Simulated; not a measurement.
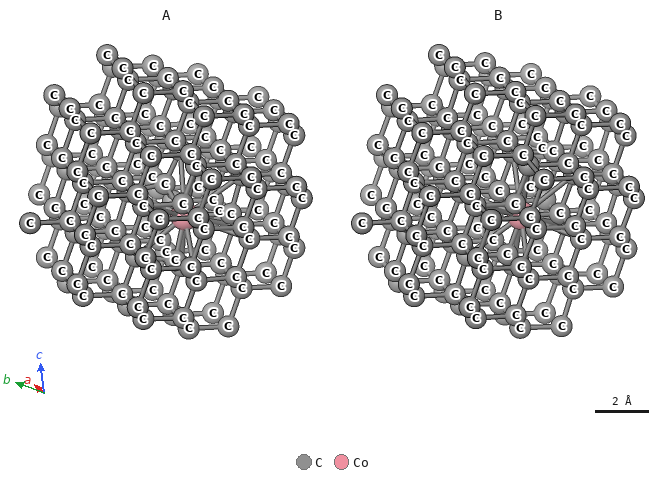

Two geometries of a defect cell of composition C$_{127}$Co (cell charge −1), drawn at one scale. One is the start of a relaxation, the other its converged end. A ball-and-stick model of the atoms within 5.8 Å of the atom that moves most (axes of the cell of the calculation (origin shifted)), seen from a free direction.

All numbers below come from an electronic-structure code, DFT, PBEsol, PAW, plane waves. Settings: plane-wave cutoff 420 eV; k-point mesh 1 × 1 × 1; mesh shifted by (0.25, 0.25, 0.25); no spin polarisation; atoms relaxed in a fixed cell; force threshold 0.03 eV/Å; at most 80 steps.

**Which geometry has the lower energy?**

Structure A is the relaxed one. After 13 geometry steps the energy has fallen by 7.719 eV per cell of the calculation. The largest force component goes from 10 to 0.016 eV/Å. The atom that moves furthest is a C atom (0.32 Å along [1 1 3]). By element the largest moves are C 0.32 Å, Co 0.24 Å. The cell doesn't change. Among the contacts that change: C–Co 1.488 → 1.762 Å, C–Co 2.481 → 2.688 Å, C–Co 1.562 → 1.762 Å, C–Co 2.541 → 2.393 Å. Among the angles between lasting bonds that change: C–C–Co 112.0° → 95.7°, C–C–Co 109.5° → 96.4°, C–C–C 111.7° → 100.4°. The run took 15 s on 1 × NVIDIA GB200 with 8 threads of Arm Neoverse-V2, peak memory 1.9 GiB.

Limits of the set-up: an element that often carries a moment was run without spin polarisation; the cell is charged, on a uniform background, and energies carry no finite-size correction.
